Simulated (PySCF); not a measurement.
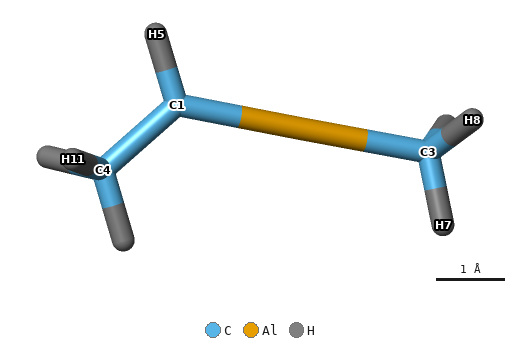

Figure 1. The starting structure (stick view, seen at a tilt; atoms are numbered from 1 in the order of the input). Sticks mark near contacts.

**C₃H₇Al (charge +1): geometry relaxation**

System: C₃H₇Al, charge +1, multiplicity 2, SMILES C[CH+][Al][CH3].
Method: PBE0-D3(BJ)/def2-SVP geometry optimisation, gas phase (PySCF 2.14.0).

**The input**
```
{"job": {"xc": "PBE0", "basis": "def2-SVP", "d3": "d3bj", "grid": 1, "kind": "geom"}, "charge": 1, "multiplicity": 2}
C     -1.062740    -0.469497     0.109610
Al     0.718292     0.253461     0.207512
C      2.526736     1.005123     0.310142
C     -1.479405    -1.851736    -0.246327
H     -1.902323     0.197014     0.347012
H      2.661539     1.804882    -0.435908
H      3.291961     0.235564     0.124808
H      2.713957     1.437462     1.306336
H     -0.650085    -2.514413    -0.485982
H     -2.175421    -1.823775    -1.093146
H     -2.062721    -2.288287     0.573369
```

The first line tells a small driver script what to run in PySCF; the rest is the geometry in Å.

Run on 1 CPU thread, shared host.

Command:
```bash
OMP_NUM_THREADS=1 python <driver script> task.json out
```

**What the program printed**
```
step   0  E = -360.22326696  max force = 0.010148
step   1  E = -360.22468777  max force = 0.004276
step   2  E = -360.22487327  max force = 0.002693
step   3  E = -360.22499766  max force = 0.000885
step   4  E = -360.22501968  max force = 0.000379
step   5  E = -360.22503037  max force = 0.000322
optimisation converged
```

**Trajectory as extended XYZ (Å, eV, eV/Å), 6 frames, from step=0 to step=5**
```
11
Properties=species:S:1:pos:R:3:forces:R:3 step=0 energy=-9802.17437
C    -1.0627   -0.4695    0.1096    0.4927   0.0526   0.0074
Al    0.7183    0.2535    0.2075    0.0253   0.0490   0.0091
C     2.5267    1.0051    0.3101   -0.5218  -0.1425  -0.0228
C    -1.4794   -1.8517   -0.2463    0.3055   0.3988   0.0870
H    -1.9023    0.1970    0.3470    0.0320   0.2203   0.0559
H     2.6615    1.8049   -0.4359   -0.0922  -0.0103  -0.0557
H     3.2920    0.2356    0.1248   -0.0460  -0.1172  -0.0212
H     2.7140    1.4375    1.3063   -0.0860  -0.0337   0.0542
H    -0.6501   -2.5144   -0.4860    0.1543  -0.3111  -0.1003
H    -2.1754   -1.8238   -1.0932   -0.1507   0.0225  -0.2927
H    -2.0627   -2.2883    0.5734   -0.1131  -0.1283   0.2790
11
Properties=species:S:1:pos:R:3:forces:R:3 step=1 energy=-9802.21303
C    -0.9661   -0.5398    0.4392   -0.0380   0.1024  -0.2199
Al    0.7056    0.2731    0.1318    0.0754   0.0451  -0.0197
C     2.3940    1.1135   -0.1911   -0.0211  -0.0472   0.1265
C    -1.3797   -1.9317    0.1409   -0.0645  -0.0511   0.0381
H    -1.7782    0.1380    0.7526    0.0367  -0.0692   0.0749
H     2.3325    1.8428   -1.0143   -0.0316  -0.0029  -0.0156
H     3.1516    0.3534   -0.4481   -0.0113   0.0177  -0.0042
H     2.7264    1.6363    0.7224    0.0168  -0.0008  -0.0391
H    -0.5658   -2.6147   -0.1372    0.0007   0.0072   0.0312
H    -2.1195   -1.9309   -0.6852    0.0154   0.0195   0.0457
H    -1.9211   -2.3560    1.0068    0.0214  -0.0206  -0.0180
11
Properties=species:S:1:pos:R:3:forces:R:3 step=2 energy=-9802.21808
C    -0.9546   -0.5483    0.4116   -0.0491   0.0422  -0.1385
Al    0.7161    0.2746    0.1179   -0.0146  -0.0485  -0.0049
C     2.3994    1.1236   -0.1845   -0.0011  -0.0021   0.0692
C    -1.3907   -1.9396    0.1398    0.0412  -0.0345   0.0376
H    -1.7590    0.1258    0.7472    0.0099   0.0134   0.0609
H     2.3319    1.8560   -1.0049   -0.0114   0.0000  -0.0089
H     3.1617    0.3707   -0.4465   -0.0008   0.0018  -0.0087
H     2.7291    1.6444    0.7300    0.0128   0.0081  -0.0154
H    -0.5889   -2.6354   -0.1404    0.0013   0.0044  -0.0015
H    -2.1447   -1.9387   -0.6715    0.0005   0.0115   0.0072
H    -1.9207   -2.3488    1.0193    0.0113   0.0036   0.0030
11
Properties=species:S:1:pos:R:3:forces:R:3 step=3 energy=-9802.22147
C    -0.9636   -0.5405    0.3845   -0.0239   0.0038  -0.0289
Al    0.7104    0.2750    0.1031   -0.0158  -0.0231   0.0170
C     2.3954    1.1227   -0.1760    0.0181   0.0180  -0.0077
C    -1.3860   -1.9403    0.1359    0.0346   0.0048   0.0455
H    -1.7607    0.1260    0.7515   -0.0045   0.0060   0.0096
H     2.3264    1.8563   -0.9959    0.0071   0.0015  -0.0004
H     3.1577    0.3718   -0.4425    0.0089  -0.0035  -0.0078
H     2.7269    1.6427    0.7374   -0.0025   0.0064   0.0100
H    -0.5794   -2.6278   -0.1498   -0.0013  -0.0016  -0.0291
H    -2.1547   -1.9543   -0.6599   -0.0169  -0.0155  -0.0203
H    -1.8928   -2.3473    1.0294   -0.0037   0.0032   0.0122
11
Properties=species:S:1:pos:R:3:forces:R:3 step=4 energy=-9802.22206
C    -0.9687   -0.5387    0.3733   -0.0020  -0.0053   0.0034
Al    0.7075    0.2756    0.0968    0.0003  -0.0045   0.0145
C     2.3953    1.1253   -0.1733    0.0046   0.0044  -0.0195
C    -1.3845   -1.9425    0.1351    0.0115   0.0102   0.0157
H    -1.7637    0.1242    0.7517   -0.0032   0.0022  -0.0101
H     2.3285    1.8597   -0.9928    0.0040   0.0015   0.0028
H     3.1595    0.3759   -0.4397   -0.0002   0.0002   0.0005
H     2.7239    1.6450    0.7415   -0.0089  -0.0011   0.0080
H    -0.5773   -2.6254   -0.1599   -0.0028   0.0001  -0.0183
H    -2.1633   -1.9661   -0.6517   -0.0057  -0.0084  -0.0016
H    -1.8775   -2.3488    1.0369    0.0024   0.0006   0.0046
11
Properties=species:S:1:pos:R:3:forces:R:3 step=5 energy=-9802.22235
C    -0.9707   -0.5387    0.3671    0.0066  -0.0059   0.0148
Al    0.7058    0.2762    0.0931    0.0048   0.0025   0.0082
C     2.3939    1.1281   -0.1723   -0.0021  -0.0011  -0.0166
C    -1.3823   -1.9445    0.1348   -0.0034   0.0046  -0.0106
H    -1.7657    0.1224    0.7490   -0.0034   0.0009  -0.0157
H     2.3299    1.8629   -0.9917    0.0010   0.0016   0.0037
H     3.1604    0.3799   -0.4359   -0.0023   0.0022   0.0042
H     2.7170    1.6478    0.7447   -0.0056  -0.0027   0.0035
H    -0.5757   -2.6238   -0.1708   -0.0014   0.0013  -0.0038
H    -2.1701   -1.9742   -0.6431   -0.0012   0.0005   0.0107
H    -1.8629   -2.3518    1.0430    0.0069  -0.0040   0.0017
```

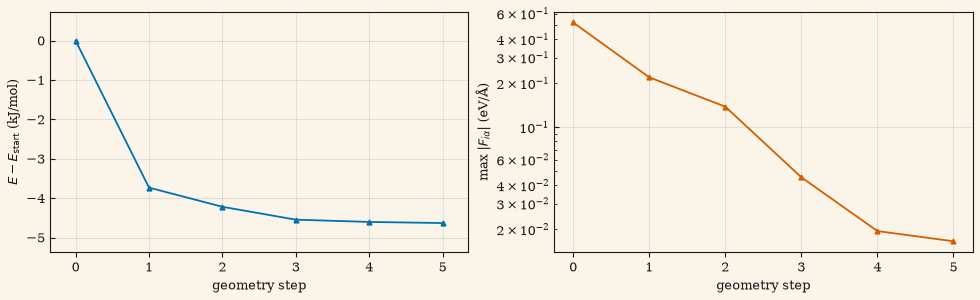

Figure 2. Progress of the relaxation, step by step (steps are counted from 0).

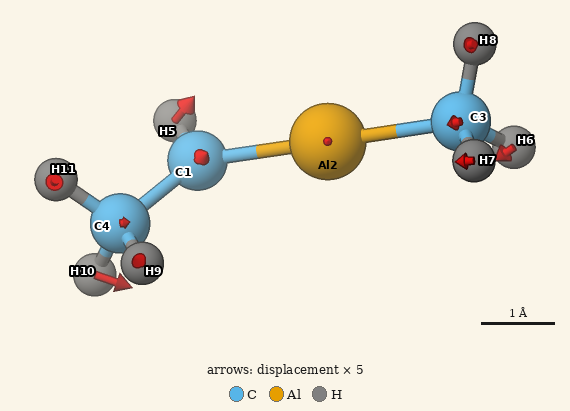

Figure 3. The starting structure with the displacements as red arrows, magnified 5 times (ball-and-stick view, seen at a tilt). The two geometries are laid on each other by the best rigid fit. The energy falls by 4.63 kJ/mol in 5 geometry steps. The largest force component goes from 0.52 to 0.017 eV/Å. The largest moves after the best rigid fit, 0.11 Å, are those of H5 and H10. By element the largest moves are H 0.11 Å, C 0.06 Å, Al 0.02 Å. Distances before and after: Al2–C3 1.961 → 1.909 Å, C1–Al2 1.925 → 1.884 Å, C4–H10 1.097 → 1.108 Å, C4–H9 1.088 → 1.098 Å. Among the angles that change: Al2–C1–H5 117.9° → 115.6°. (Atoms are counted from 1 in the order of the input.)

**Summary**

- outcome: converged
- total energy: −360.225030 hartree
- ⟨S²⟩: 0.754
- point group: C1
- wall time: 22 s
- peak memory: 0.39 GiB

Hardware used: one thread of Arm Neoverse V2. The machine was shared with other jobs.
